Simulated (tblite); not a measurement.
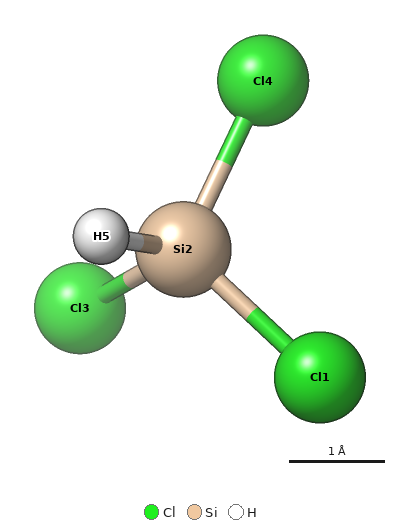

The input geometry (ball-and-stick view, seen at a tilt; atoms are numbered from 1 in the order of the input).

**SiHCl3: molecular dynamics**

The run: molecular dynamics of SiHCl3, SMILES Cl[SiH](Cl)Cl. Method and program: GFN2-xTB Langevin dynamics, gas phase (tblite 0.8.0).

### Input
```
{"job": {"dt": 1.5, "steps": 8000, "equilibration": 400, "friction": 0.005, "h_mass": 4.0, "temperature": 600, "xc": "GFN2-xTB", "basis": "xTB", "kind": "md"}, "charge": 0, "multiplicity": 1}
Cl    -1.292164    -1.341939    -0.656581
Si     0.004130    -0.002238     0.095502
Cl    -0.508664     1.845535    -0.507346
Cl     1.861062    -0.429326    -0.544879
H     -0.029876    -0.060621     1.544563
```

The first line tells a small driver script what to run in tblite; the rest is the geometry in Å.

Run on 1 CPU thread, shared host.

Launch command:
```bash
OMP_NUM_THREADS=1 python <driver script> task.json out
```

### Log
```
t/fs     T/K   E - E0/eV
     0.0    440.0    -0.0000
   525.0    704.5     0.0493
  1050.0    579.9     0.1570
  1575.0    504.2     0.3802
  2100.0    679.5     0.2552
  2625.0    256.2     0.4003
  3150.0    658.2     0.1096
  3675.0    784.1     0.4574
  4200.0    661.0     0.1912
  4725.0    428.5     0.4166
  5250.0    740.1     0.2610
  5775.0    556.8     0.1353
  6300.0    410.1     0.1805
  6825.0    508.0     0.2119
  7350.0    504.2     0.1847
  7875.0    608.9     0.4219
  8400.0    466.4     0.1413
  8925.0    481.7     0.1779
  9450.0    571.8     0.1320
  9975.0    407.5     0.1258
 10500.0    504.2     0.0851
 11025.0    897.8     0.1475
 11550.0    561.1     0.2095
 12075.0    707.9     0.0952
 12600.0    546.7     0.1612
```

### Trajectory as extended XYZ (Å, eV, eV/Å), 25 frames, from step=0 to step=8400
```
5
Properties=species:S:1:pos:R:3:forces:R:3 step=0 time_fs=0.0 energy=-435.94177 temperature=440.0
Cl   -1.2922   -1.3419   -0.6566   -0.0010   0.0010   0.0010
Si    0.0041   -0.0022    0.0955    0.0010   0.0000   0.0000
Cl   -0.5087    1.8455   -0.5073   -0.0010   0.0010   0.0000
Cl    1.8611   -0.4293   -0.5449    0.0020   0.0000   0.0010
H    -0.0299   -0.0606    1.5446    0.0000  -0.0010  -0.0010
5
Properties=species:S:1:pos:R:3:forces:R:3 step=350 time_fs=525.0 energy=-435.89243 temperature=704.5
Cl   -1.4802   -0.2645   -1.8336    0.0870  -0.0570   0.2920
Si   -0.5229    0.4563   -0.1761   -0.3900  -0.3280  -0.3480
Cl   -0.6118    2.4414   -0.4503    0.1490   0.0500   0.2370
Cl    1.3350   -0.3075   -0.1835    0.0070   0.1340   0.0670
H    -1.2111   -0.0067    1.0331    0.1480   0.2010  -0.2470
5
Properties=species:S:1:pos:R:3:forces:R:3 step=700 time_fs=1050.0 energy=-435.78478 temperature=579.9
Cl   -1.2782   -0.0520   -2.8189   -0.0240   0.0320   0.6260
Si   -2.0601    0.1198   -0.9150    0.1930   0.1730  -1.5090
Cl   -2.8506    1.9172   -0.7732   -0.0910   0.8630   0.1590
Cl   -0.8749   -0.4004    0.5349    0.8710  -0.1460   0.7360
H    -3.1727   -0.7321   -0.8691   -0.9490  -0.9220  -0.0140
5
Properties=species:S:1:pos:R:3:forces:R:3 step=1050 time_fs=1575.0 energy=-435.56156 temperature=504.2
Cl   -1.3219   -1.5927   -2.1642   -0.8510   0.5630  -0.2550
Si   -2.5150   -0.1616   -1.1948    2.3230   0.4010  -1.0710
Cl   -2.8782    1.6289   -2.1759    0.4280  -0.7220   0.3140
Cl   -1.3111   -0.1126    0.3983   -0.0660   0.5650   0.5630
H    -3.7955   -0.5241   -0.8595   -1.8340  -0.8060   0.4490
5
Properties=species:S:1:pos:R:3:forces:R:3 step=1400 time_fs=2100.0 energy=-435.68659 temperature=679.5
Cl   -1.9774   -2.5963   -1.7590   -0.1060   1.4550   0.5120
Si   -1.9425   -0.4667   -1.1980    0.7570  -1.8290  -1.7510
Cl   -2.4762    0.5069   -2.8604   -0.0660   0.0880  -0.0870
Cl   -0.0361   -0.1239   -0.7933    0.2990   0.1190   0.1960
H    -2.8341   -0.1444   -0.1837   -0.8830   0.1670   1.1300
5
Properties=species:S:1:pos:R:3:forces:R:3 step=1750 time_fs=2625.0 energy=-435.54147 temperature=256.2
Cl   -1.8912   -3.2761   -2.1150   -0.4960   0.4310   0.1120
Si   -2.0839   -1.5363   -1.0216   -0.4450   0.4200  -0.9480
Cl   -1.1436   -0.1836   -2.3767   -0.6130  -0.5870   1.0410
Cl   -1.1150   -2.0972    0.6104    0.3770   0.2510   0.5770
H    -3.4379   -0.9848   -0.4878    1.1770  -0.5150  -0.7810
5
Properties=species:S:1:pos:R:3:forces:R:3 step=2100 time_fs=3150.0 energy=-435.83215 temperature=658.2
Cl   -0.9809   -3.0175   -2.9532   -0.3610  -1.1930  -0.6350
Si   -0.8239   -1.4571   -1.7913   -0.3700   0.8670  -0.1310
Cl    0.0931   -0.1321   -2.9894    0.0790   0.5090  -0.0420
Cl    0.3761   -1.8983   -0.3015    0.4320  -0.1230   0.8210
H    -2.1276   -0.9638   -1.3538    0.2190  -0.0600  -0.0130
5
Properties=species:S:1:pos:R:3:forces:R:3 step=2450 time_fs=3675.0 energy=-435.48433 temperature=784.1
Cl   -0.3820   -1.9762   -2.6590    0.4490   1.5110   0.0280
Si    0.3970    0.0368   -2.5537   -1.3580  -0.6670  -1.3790
Cl    0.9130    0.7592   -4.4824   -0.8670  -0.3030   0.6950
Cl    2.1916    0.0164   -1.8808    1.7640  -0.2550   1.1560
H    -0.4269    0.8818   -1.6761    0.0130  -0.2870  -0.5000
5
Properties=species:S:1:pos:R:3:forces:R:3 step=2800 time_fs=4200.0 energy=-435.75057 temperature=661.0
Cl    0.9629   -1.1199   -3.9445    0.2040   0.2830  -0.0760
Si    1.7170    0.3642   -2.7668   -0.3010   0.9680  -2.1440
Cl    3.1717    1.5623   -3.6948   -0.7650  -0.6570   0.3850
Cl    2.4417   -0.4952   -1.2304    0.9780  -0.8910   1.8270
H     0.5776    1.1714   -2.4174   -0.1160   0.2970   0.0080
5
Properties=species:S:1:pos:R:3:forces:R:3 step=3150 time_fs=4725.0 energy=-435.52518 temperature=428.5
Cl    1.0190    0.2293   -4.4883    0.5480  -0.2700   0.3660
Si    2.7168    0.5976   -3.3023   -1.3680  -0.8290  -1.2210
Cl    4.3112    0.7374   -4.4172    1.2780  -0.4470  -0.8240
Cl    2.8434   -0.6559   -1.8249    0.0440  -0.5380   0.7010
H     2.5073    1.9544   -3.2194   -0.5020   2.0840   0.9770
5
Properties=species:S:1:pos:R:3:forces:R:3 step=3500 time_fs=5250.0 energy=-435.68076 temperature=740.1
Cl    1.0772    1.4917   -3.9687    1.1390  -0.3610   0.5480
Si    2.9565    1.3012   -2.9613   -0.4950   0.5920  -0.8960
Cl    4.4049    0.6527   -4.3470   -0.9620   0.4130   0.9730
Cl    2.8502    0.1580   -1.3175    0.0240  -0.0830  -0.3020
H     3.0676    2.6937   -2.4535    0.2940  -0.5620  -0.3230
5
Properties=species:S:1:pos:R:3:forces:R:3 step=3850 time_fs=5775.0 energy=-435.80645 temperature=556.8
Cl    2.7971    2.9721   -3.9218    0.1040  -0.4110   0.2410
Si    3.0623    1.2304   -2.8811   -1.7870   0.8820   0.3670
Cl    2.4603   -0.3017   -3.9520    0.0600  -0.5590  -0.5510
Cl    1.7042    1.1779   -1.2925    0.5360   0.1950  -0.4040
H     4.3535    1.2131   -2.3438    1.0880  -0.1070   0.3460
5
Properties=species:S:1:pos:R:3:forces:R:3 step=4200 time_fs=6300.0 energy=-435.76131 temperature=410.1
Cl    3.9812    1.2219   -4.3334    0.0390   0.3040  -0.2570
Si    2.3738    1.2973   -3.1101    0.2130   1.1370  -0.8310
Cl    0.8319    0.5513   -4.1104   -0.3900   0.1340  -0.0940
Cl    2.1891    3.1099   -2.2078   -0.1310  -0.3470  -0.3740
H     2.8107    0.3978   -2.1592    0.2690  -1.2280   1.5550
5
Properties=species:S:1:pos:R:3:forces:R:3 step=4550 time_fs=6825.0 energy=-435.72991 temperature=508.0
Cl    4.8617    1.3339   -3.9389   -0.4060   0.0230  -0.0320
Si    3.1904    1.1581   -2.8350   -1.0350   0.5680   0.0430
Cl    1.6954   -0.1358   -3.3760    0.4510   0.3340  -0.2360
Cl    2.1668    3.0101   -2.5988    0.7960  -1.0760  -0.1760
H     3.5794    0.5490   -1.5941    0.1960   0.1520   0.4010
5
Properties=species:S:1:pos:R:3:forces:R:3 step=4900 time_fs=7350.0 energy=-435.75709 temperature=504.2
Cl    3.8378    2.6510   -5.2252   -0.4360  -0.4260   0.3690
Si    2.7021    1.3551   -4.1433    0.3170  -1.5450  -0.2600
Cl    1.2739    0.3427   -5.2443    0.3300   0.5520   0.0770
Cl    1.8058    2.1409   -2.5610   -0.1250   0.3910   0.1950
H     3.4151    0.1165   -3.6068   -0.0860   1.0280  -0.3810
5
Properties=species:S:1:pos:R:3:forces:R:3 step=5250 time_fs=7875.0 energy=-435.51984 temperature=608.9
Cl    3.1585    1.3725   -5.7593    0.0520  -0.0760   0.2970
Si    2.2184    0.2055   -4.4155   -0.5400  -1.2300  -1.8190
Cl    0.1705    0.3206   -4.9520    0.6150  -0.3730  -0.4350
Cl    1.8781    0.7172   -2.6010    0.4120   0.7120   2.1180
H     2.8740   -1.1715   -4.4085   -0.5390   0.9670  -0.1610
5
Properties=species:S:1:pos:R:3:forces:R:3 step=5600 time_fs=8400.0 energy=-435.80050 temperature=466.4
Cl    2.8474    0.0822   -5.8400   -0.0540  -0.1680   0.0240
Si    2.5123   -0.6178   -3.9383    0.3650   0.9720  -0.9150
Cl    0.6516   -0.0482   -3.5308   -0.2590   0.1320   0.3810
Cl    4.0108    0.2907   -2.9485   -0.2400  -0.2490   0.2960
H     2.5028   -2.0322   -4.0436    0.1880  -0.6880   0.2150
5
Properties=species:S:1:pos:R:3:forces:R:3 step=5950 time_fs=8925.0 energy=-435.76385 temperature=481.7
Cl    2.9846   -0.1047   -5.1527   -0.3720  -0.1210   0.3880
Si    2.7059   -0.9600   -3.3068   -0.4960  -0.0030  -0.4720
Cl    1.4780    0.1393   -2.0631    0.2920  -0.5630  -0.6580
Cl    4.4914   -0.9019   -2.4919    0.9000   0.0130   0.5550
H     2.4732   -2.4084   -3.5506   -0.3240   0.6740   0.1880
5
Properties=species:S:1:pos:R:3:forces:R:3 step=6300 time_fs=9450.0 energy=-435.80977 temperature=571.8
Cl    1.8494   -0.9574   -4.0949    0.2710   0.1960  -0.0800
Si    1.7101   -0.6187   -2.1251   -1.2100  -0.1950   0.1300
Cl    0.6686    1.0483   -1.6380    0.1520   0.2340  -0.1960
Cl    3.3902   -0.5849   -1.0839    0.3600  -0.1000   0.0140
H     0.6999   -1.6085   -1.7303    0.4270  -0.1350   0.1320
5
Properties=species:S:1:pos:R:3:forces:R:3 step=6650 time_fs=9975.0 energy=-435.81596 temperature=407.5
Cl    1.4698   -0.0504   -4.5149    0.0760   0.2060   0.2420
Si    1.4642    0.3403   -2.5363   -0.2730   0.9140   0.1690
Cl    1.4819    2.3673   -1.9791   -0.2380  -0.8080  -0.5090
Cl    3.0873   -0.2849   -1.5949    0.4770  -0.4060   0.0950
H     0.2931   -0.3161   -1.9869   -0.0430   0.0940   0.0040
5
Properties=species:S:1:pos:R:3:forces:R:3 step=7000 time_fs=10500.0 energy=-435.85667 temperature=504.2
Cl    0.6831    1.4271   -4.5660    0.1280   0.1470  -0.2050
Si    1.2184    1.9718   -2.7008   -0.9830  -0.4230   0.0690
Cl    2.7199    3.2638   -2.6717    0.2140   0.0290   0.0440
Cl    1.4538    0.1992   -1.7607    0.3050   0.1300   0.1300
H    -0.0111    2.5155   -2.1088    0.3370   0.1180  -0.0380
5
Properties=species:S:1:pos:R:3:forces:R:3 step=7350 time_fs=11025.0 energy=-435.79429 temperature=897.8
Cl   -1.4329    1.8607   -2.1695    0.1650   0.1180   0.1040
Si    0.4696    2.0383   -1.5389    0.4550   1.5390  -0.6600
Cl    1.7527    1.4280   -2.9551    0.0800  -0.1650  -0.3930
Cl    0.8405    0.9499    0.0335    0.0220  -0.6090   1.0310
H     0.9960    3.4542   -1.2895   -0.7230  -0.8830  -0.0820
5
Properties=species:S:1:pos:R:3:forces:R:3 step=7700 time_fs=11550.0 energy=-435.73231 temperature=561.1
Cl   -1.3740    3.2946   -0.4096   -0.1780   0.0040   0.3560
Si    0.0952    2.3635   -1.3587    0.8700   0.3610  -0.9760
Cl   -0.6313    1.3175   -2.9197   -0.3790   0.1970  -0.4410
Cl    1.1317    0.8447   -0.5565    0.2050   0.1860   0.6610
H     1.0176    3.4571   -1.8689   -0.5180  -0.7490   0.4000
5
Properties=species:S:1:pos:R:3:forces:R:3 step=8050 time_fs=12075.0 energy=-435.84660 temperature=707.9
Cl   -2.3265    3.8864    0.6673    0.4630  -0.2960  -0.4790
Si   -0.9925    3.5133   -0.8775    0.4390   0.4590   1.4520
Cl   -1.8598    4.0921   -2.5242   -0.4170   0.3440  -0.8950
Cl   -0.3807    1.6295   -1.0739   -0.0520  -0.3610   0.0930
H     0.2276    4.2775   -0.5314   -0.4320  -0.1450  -0.1710
5
Properties=species:S:1:pos:R:3:forces:R:3 step=8400 time_fs=12600.0 energy=-435.78056 temperature=546.7
Cl   -2.7610    4.9422    0.2571    0.1110  -0.6130  -0.0800
Si   -2.2508    3.2831   -0.8055   -0.3130   0.2160  -0.9310
Cl   -1.7585    4.0247   -2.6786   -0.2400  -0.2190   0.4080
Cl   -3.8623    1.9894   -1.0425    0.8280   0.6250   0.2640
H    -0.9840    2.6337   -0.4833   -0.3870  -0.0090   0.3400
```

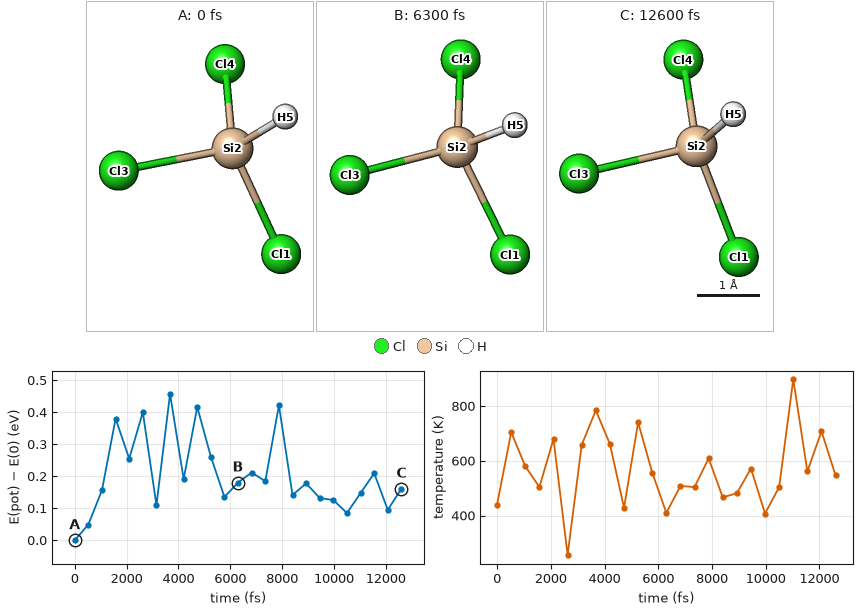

Frames of the molecular dynamics (ball-and-stick, seen at a tilt) above the curves, on which the letters mark them. The trajectory kept here has 25 frames over 12600 fs. The temperature starts at 440 K, ranges from 256 to 898 K and averages 552 K over the second half. The potential energy ends 0.161 eV above its first value. After an unweighted best fit of the last frame on the first, the root-mean-square displacement is 0.11 Å.

### Results in brief

- outcome: finished
- mean temperature over the second half: 552 K
- trajectory: 25 frames kept, 12600 fs
- wall time: 51 s
- peak memory: 0.47 GiB

Hardware used: one thread of AMD EPYC 7B13. The machine was shared with other jobs.
